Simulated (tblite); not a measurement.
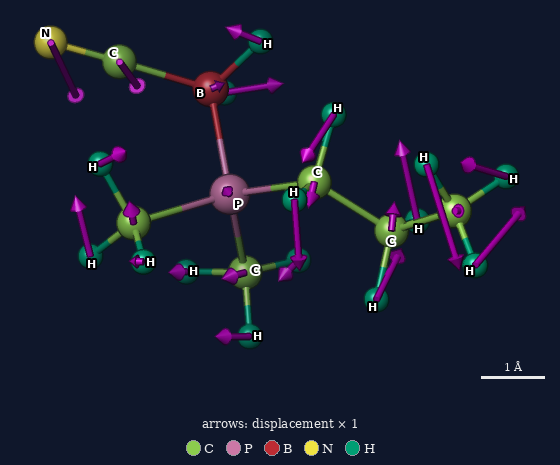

A relaxation of C₆H₁₅BNP. The starting structure is drawn; purple arrows show the displacements, at their true length. The two geometries are superimposed by the best rigid fit.

The picture is a ball-and-stick view, seen at a tilt.

Level of theory: tblite, GFN2-xTB geometry optimisation, gas phase. 

> Describe the change and its energy.

The largest move after the best rigid fit is that of the N atom, 2.09 Å. By element the largest moves are N 2.09 Å, H 1.84 Å, C 1.22 Å, B 0.26 Å, P 0.21 Å. Some distances before and after: C–P 1.795 → 1.846 Å, C–H 1.128 → 1.092 Å, C–C 1.493 → 1.526 Å, B–P 1.898 → 1.928 Å. Among the angles between lasting bonds that change: C–P–C 115.5° → 104.4°, C–P–B 108.3° → 118.9°, P–B–C 108.7° → 98.9°. Among other motions, groups turn about C–P by about 60°, B–P by about 55°, C–C by about 55°. The energy falls by 95.7 kJ/mol in 234 geometry steps.
